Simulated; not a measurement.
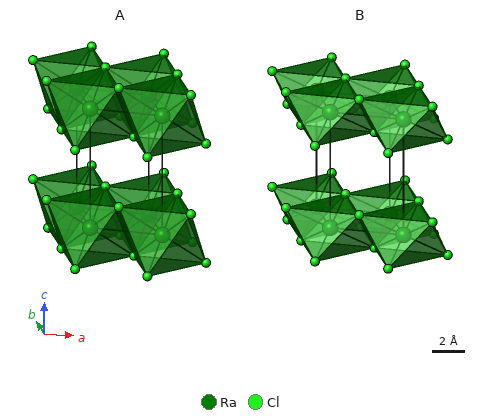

Two geometries of a crystal of RaCl₂ (built on the CdI2 type) (coarse preliminary run), drawn at one scale. One is the start of a relaxation, the other its converged end. Style: polyhedral. Shown: the cell of the calculation, slightly off an axis.

Method: DFT PBE, scalar-relativistic, plane waves, PAW. Settings: plane-wave cutoff 600 eV; k-point mesh 6 × 6 × 4; occupations gaussian; smearing width 0.05 eV; no spin polarisation; cell relaxed at fixed volume; force threshold 0.04 eV/Å; at most 40 steps.

Which one is relaxed?

Structure B is the relaxed one. The energy falls by 0.565 eV per cell of the calculation in 3 accepted moves (4 points after the start). The largest force component goes from 1.1 to 0.0094 eV/Å. Pressure: −2.59 GPa at the start and 0.29 GPa at the end. The SCF was repeated once at an unchanged geometry on a basis and grid sized afresh for the cell, which shifted the energy by less than 0.05 meV per cell of the calculation at most. The largest moves relative to the cell, 0.45 Å, are those of Cl atoms. Ra stays in place. The drawn cell changes at constant volume: a = b 4.807 → 4.879 Å (+1.5 %), c 7.755 → 7.529 Å (−2.9 %). Among the contacts that change: Cl–Ra 3.395 → 3.165 Å. Bond angles that change, for instance: Ra–Cl–Ra 90.2° → 100.9°, Cl–Ra–Cl 89.8° → 79.1°, Cl–Ra–Cl 90.2° → 100.9°. The space group stays P-3m1 (No. 164). The run took roughly 120 core-seconds on a shared host.
